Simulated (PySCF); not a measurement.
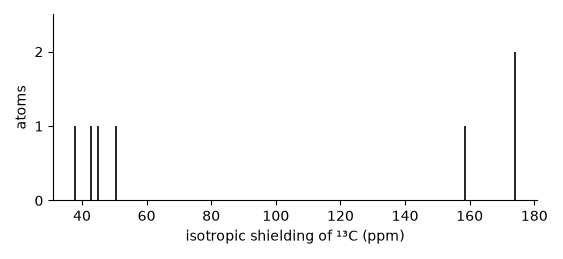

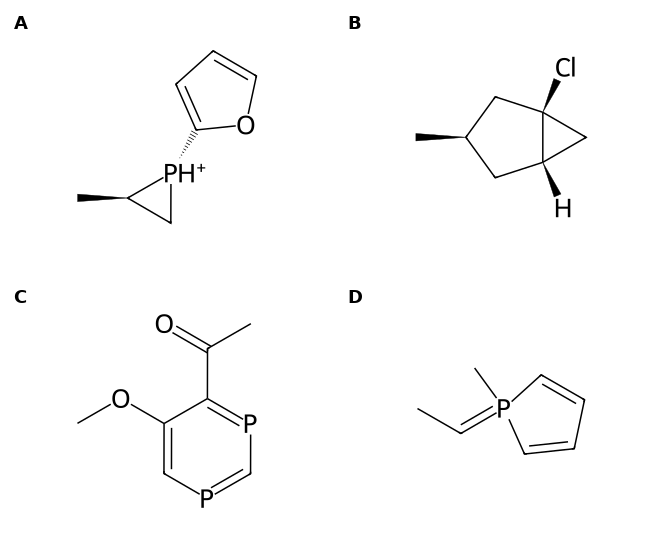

The sticks are computed shieldings of one of the molecules, for one fixed geometry (GFN2-xTB) with near-equal lines merged to their mean. Low shielding means a high chemical shift. Method: GIAO PBE0/pcSseg-1 NMR shielding, non-relativistic, gas phase (PySCF 2.14.0).

### Which molecule gives this pattern?

D, `CC=P1(C)C=CC=C1`. Its 7 C atoms give lines at 37.9, 42.9, 45.1, 50.6, 158.5, 173.9 (2 atoms) ppm.

The geometry is semi-empirical. Around P such bond lengths and angles can be off by a tenth of an ångström or more and by several degrees, and values that hang on the shape move with them.

Timing: 4 timed runs behind this (PBE0/pcSseg-1 NMR shielding; inputs of 19 atoms) took 31 to 64 s of wall time each, on one thread of Arm Neoverse V1. The hosts were shared, so the times are rough.
